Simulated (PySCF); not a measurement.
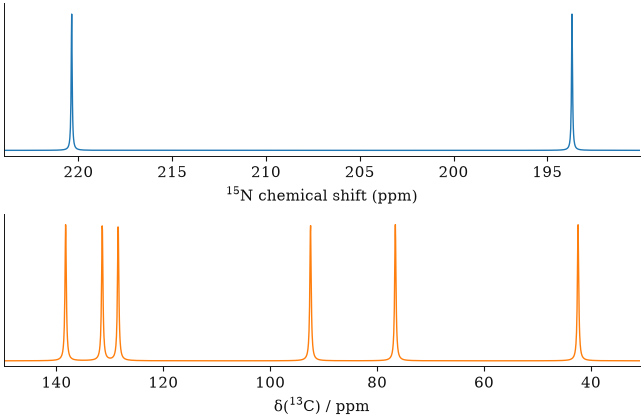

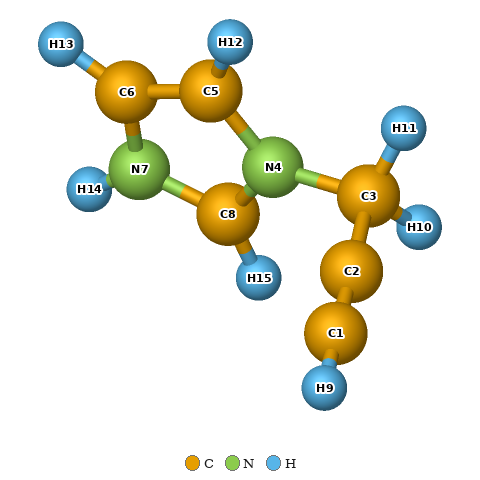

Spectrum and numbered structure of C₆H₇N₂⁺, SMILES C#CC[n+]1cc[nH]c1. GIAO shifts, PBE0/pcSseg-1 with PySCF 2.14.0, at a GFN2-xTB geometry (no frequency check), against NH₃ for ¹⁵N and TMS for ¹³C computed at the same level (¹⁵N: a single molecule, while the usual scales start at liquid NH₃ or nitromethane; multiply bonded nitrogen can come out tens of ppm too deshielded). Gas phase, fully decoupled, line heights follow the number of nuclei, widths are arbitrary (no quadrupolar broadening); values of one conformer, averaged over methyl-type rotors and exact or near symmetry; other conformers aren't averaged in.

**Assign the ¹⁵N signals to the numbered atoms.**

| δ (ppm) | nuclei | atoms |
| --- | --- | --- |
| 220.4 | 1 | N4 |
| 193.7 | 1 | N7 |

**Assign the ¹³C signals to the numbered atoms.**

```csv
δ (ppm),nuclei,atoms
138.3,1,C8
131.4,1,C5
128.5,1,C6
92.5,1,C1
76.6,1,C2
42.4,1,C3
```

Known limits of this run: the tight-binding geometry is rougher than a DFT one and adds to the error.

Cost: the PBE0/pcSseg-1 NMR shielding run behind this (15 atoms in its input) took 26 s on one thread of Arm Neoverse V1, with a peak memory of 0.71 GiB. The host was shared with other jobs.
